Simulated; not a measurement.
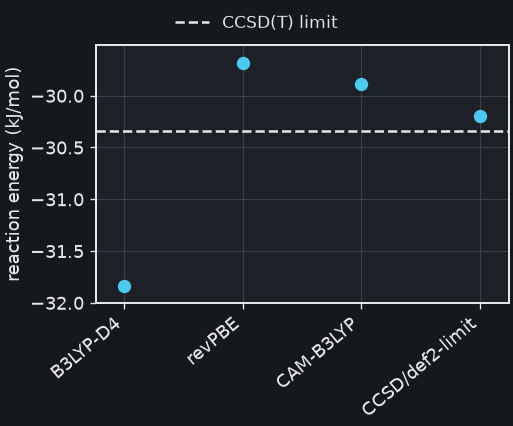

Electronic reaction energy of CH₅AlS ([CH3][AlH][SH]) + Si₂H₅O₂F (O[SiH2]O[SiH2]F) → AlH₃SO ([OH][AlH][SH]) + CH₇FOSi₂ (C[SiH2]O[SiH2]F) (SMILES in brackets) at several levels (functionals in def2-TZVPP unless a basis is named), isolated molecules at PBE0-D4 triple-zeta geometries, minima by their frequencies, no zero-point or thermal terms. The line is frozen-core CCSD(T) at the basis limit (MP2 extrapolated from triple and quadruple zeta, plus CCSD(T) less MP2 in a smaller set). No dispersion term is added to revPBE and CAM-B3LYP.

**Which level comes closest to the line (CCSD(T) limit), and which misses most?**

Closest CCSD/def2-limit (−30.2 kJ/mol), against −30.3 kJ/mol; farthest B3LYP-D4 (−31.8 kJ/mol).

**What range do the values span, the line included?**

From −31.8 kJ/mol (B3LYP-D4) to −29.7 kJ/mol (revPBE).

Caveats: one conformer of each flexible molecule.
